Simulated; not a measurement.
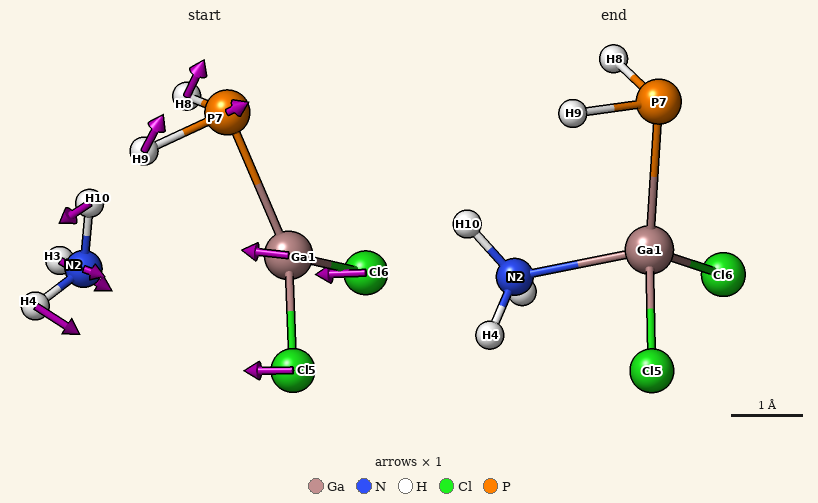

The structure of GaPNH5Cl2 before (left) and after (right) a relaxation, at one scale. The purple arrows give the displacements, at their true length.

The picture is a ball-and-stick view, seen at a tilt.

The run was meant to prepare an end point of a later path (reaction) calculation, from a guessed geometry; whether the relaxed structure still is that end point isn't judged here.

The calculation used RKS PBE0/def2-SVP.

The input:
```yaml
crystal:
  periodic: [false, false, false]
  atoms:
    - { symbol: Ga, position_ang: [-0.237909, 0.721834, -0.546254] }
    - { symbol: "N", position_ang: [-0.29498, 0.047138, 2.489067] }
    - { symbol: H, position_ang: [-1.02205, -0.428581, 3.013955] }
    - { symbol: H, position_ang: [0.573283, -0.020614, 3.010379] }
    - { symbol: Cl, position_ang: [1.807207, 0.277614, -1.035701] }
    - { symbol: Cl, position_ang: [-1.717701, -0.641049, -1.3001] }
    - { symbol: P, position_ang: [-0.84863, 2.722298, 0.400569] }
    - { symbol: H, position_ang: [-1.84835, 2.13844, 1.234373] }
    - { symbol: H, position_ang: [0.167424, 2.679233, 1.399878] }
    - { symbol: H, position_ang: [-0.547194, 1.051288, 2.415834] }
basis:
  gaussian: { orbitals: def2-SVP }
hamiltonian:
  xc: pbe0
relax:
  f_tol: 0.03
  max_steps: 50
```

Launched with:
```bash
dft run input.yaml --threads 4 --pin off --max-ram 5120MiB --backend cpu --events-out ev --progress --plain --runs-dir out
```

**Summarise the run.**

Over 9 geometry steps the energy falls by 1.068 eV. Largest force component: 0.95 eV/Å at the start, 0.0058 eV/Å at the end. The atom that moves furthest after the best rigid fit is H3 (0.88 Å). Largest moves by element: H 0.88 Å, Cl 0.78 Å, Ga 0.72 Å, P 0.39 Å, N 0.34 Å. Near-neighbour distances that change, for instance: Ga1–N2 3.110 → 2.105 Å, Ga1–Cl5 2.149 → 2.191 Å, Ga1–P7 2.296 → 2.321 Å, N2–H10 1.038 → 1.020 Å. New bonds form, among them: Ga1–N2 (3.11 → 2.11 Å). Among the angles between lasting bonds that change: Cl5–Ga1–P7 121.8° → 117.9°, Cl6–Ga1–P7 120.9° → 117.9°, Cl5–Ga1–Cl6 116.4° → 113.4°. Cost: 27 s on 4 threads of Arm Neoverse V1, on a shared host, peak memory 0.36 GiB.
